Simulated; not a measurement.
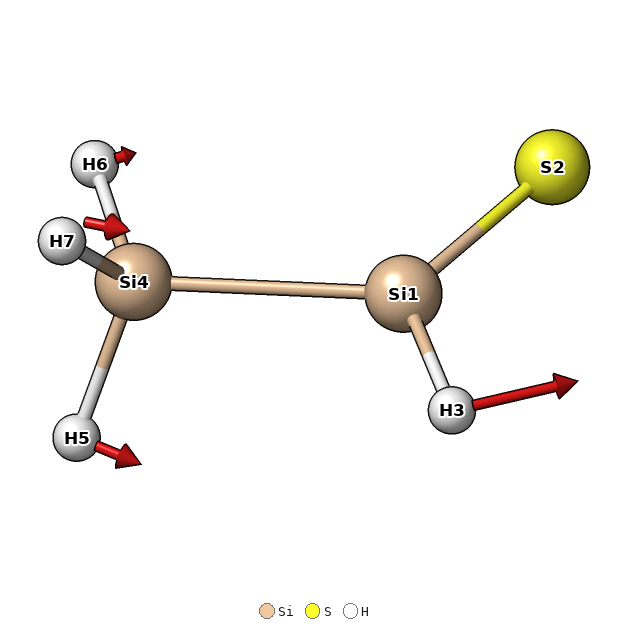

The arrows show one normal mode. Harmonic vibrations computed with RKS PBE0-D4/def2-TZVP at a stationary point of the same level.

**What kind of motion is it?**

Mostly angle bending.

**At what wavenumber does it lie?**

804 cm⁻¹; it is mode 8 of 15 counted from the lowest.

The PBE0-D4/def2-TZVP vibrational analysis behind this (7 atoms in its input) took 29 s on 4 threads of Arm Neoverse V2. The host was shared, and the program was a development build.
